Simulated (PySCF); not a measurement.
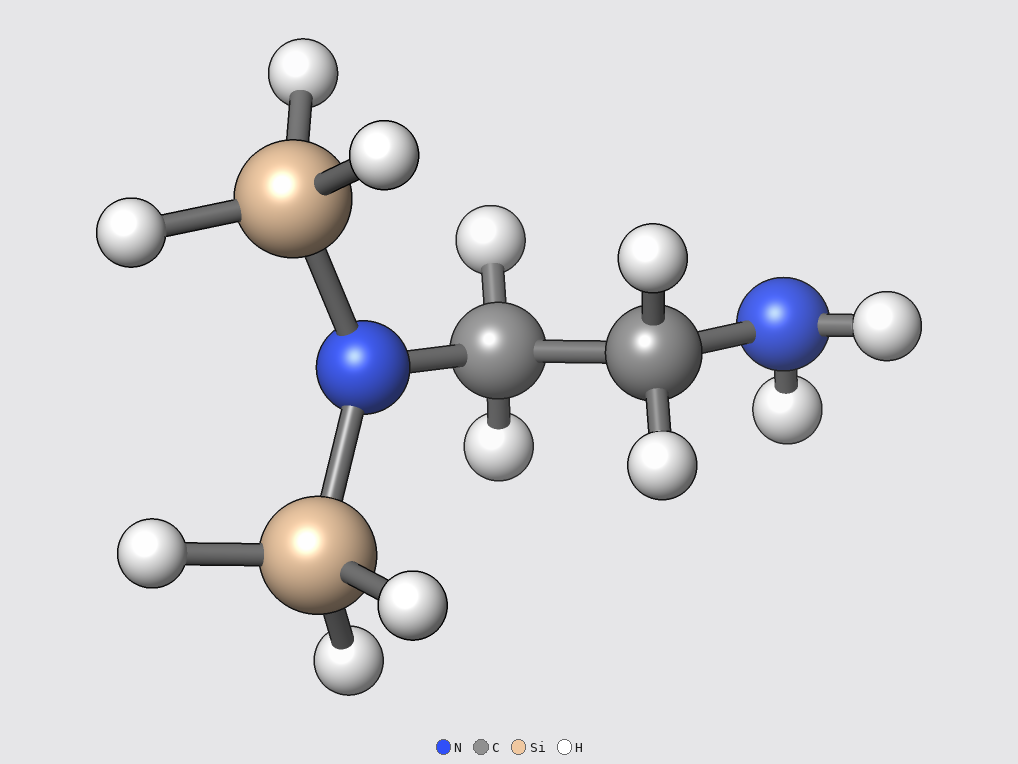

A ball-and-stick model of a molecule. Every bond is drawn as one stick, whatever its order.

The computed structure is the end point of a GFN2-xTB optimisation. No frequency run is at hand to confirm it as a minimum.

Describe the molecule.

Formula C2H12N2Si2. As SMILES it reads `NCCN([SiH3])[SiH3]`. It has no ring. Among its groups: primary amine, Si–H bond, Si–N bond. This geometry has C1 symmetry. Coordination, clear cases only: 1 N trigonal pyramidal; 2 C tetrahedral; 2 Si tetrahedral.

The parts below concern this one geometry. Atoms keep their numbers from picture to picture.

Shape

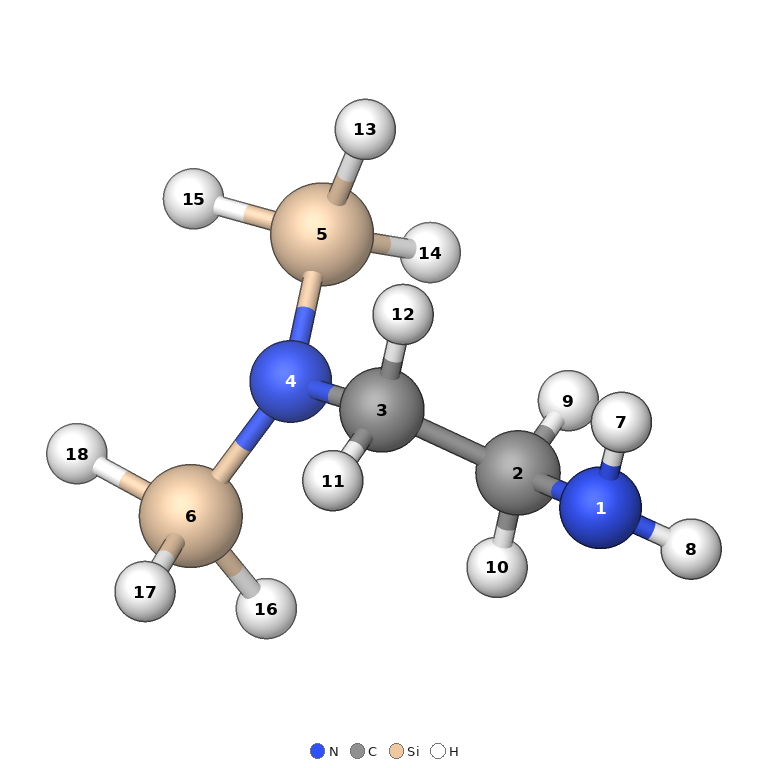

The atoms are numbered. No frequency run is at hand to confirm it as a minimum.

Which atoms are bonded, and how long are the bonds? Leave out bonds to hydrogen.

```json
{"bond": "N1–C2", "length (Å)": "1.452", "order": "single"}
{"bond": "C2–C3", "length (Å)": "1.529", "order": "single"}
{"bond": "C3–N4", "length (Å)": "1.447", "order": "single"}
{"bond": "N4–Si5", "length (Å)": "1.736", "order": "single"}
{"bond": "N4–Si6", "length (Å)": "1.737", "order": "single"}
```

Spin–spin coupling

No frequency run is at hand to confirm it as a minimum. Method: B3LYP/pcJ-1 indirect spin-spin coupling, non-relativistic, gas phase (PySCF 2.14.0). Isotopes: 13C, 1H, 15N, 29Si.

Give the spin–spin coupling constants of these pairs, with the number of bonds between them: N1/C2, N1/H8, Si5/H13, N1/C3, N4/H14, N1/N4, Si5/H18, Si5/H11.

```json
{"pair": "N1, C2", "bonds apart": "1", "J (Hz)": "−4.3"}
{"pair": "N1, H8", "bonds apart": "1", "J (Hz)": "−67.6"}
{"pair": "Si5, H13", "bonds apart": "1", "J (Hz)": "−219.5"}
{"pair": "N1, C3", "bonds apart": "2", "J (Hz)": "−6.1"}
{"pair": "N4, H14", "bonds apart": "2", "J (Hz)": "−2.9"}
{"pair": "N1, N4", "bonds apart": "3", "J (Hz)": "1.1"}
{"pair": "Si5, H18", "bonds apart": "3", "J (Hz)": "−1.8"}
{"pair": "Si5, H11", "bonds apart": "3", "J (Hz)": "−11.9"}
```

Dipole moment

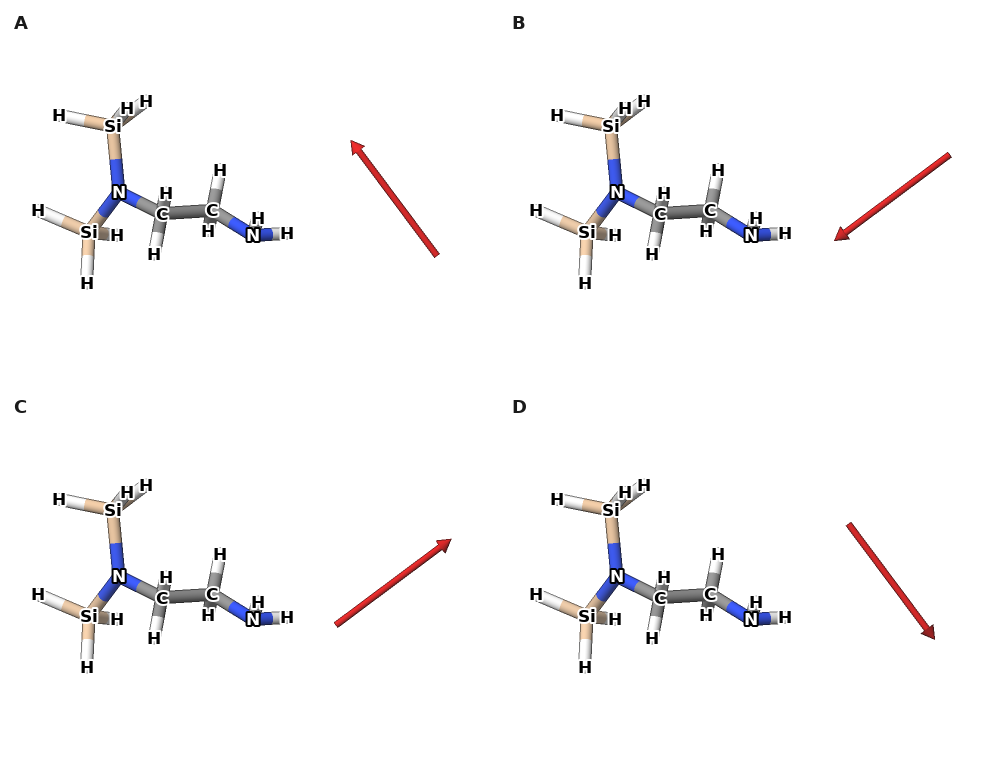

The same molecule four times, each with an arrow. No frequency run is at hand to confirm it as a minimum. Properties computed with B3LYP/pcJ-1, gas phase (PySCF 2.14.0).

Question: Which arrow points along the dipole moment, from the negative to the positive end?

Answer: C. The dipole moment is 1.45 D.

Quadrupole coupling

No frequency run is at hand to confirm it as a minimum. Electric field gradients from the ground-state density, B3LYP/pcJ-1 (PySCF 2.14.0), non-relativistic apart from any core potentials.

Give the largest field-gradient component, the quadrupole coupling constant and the asymmetry for 14N at N1 (Q = 20.44 mb), 14N at N4 (Q = 20.44 mb).

```tsv
atom	V_zz (a.u.)	e²qQ/h (MHz)	η
N1	−1.168	−5.61	0.09
N4	−0.816	−3.92	0.58
```

The geometry is semi-empirical. Around Si such bond lengths and angles can be off by a tenth of an ångström or more and by several degrees, and values that hang on the shape move with them.

Time and hardware: the B3LYP/pcJ-1 indirect spin-spin coupling run behind this (18 atoms in its input) took 98 s on one thread of Intel Xeon 6975P-C, with a peak memory of 1.3 GiB. The host was shared with other jobs, which can slow a run.
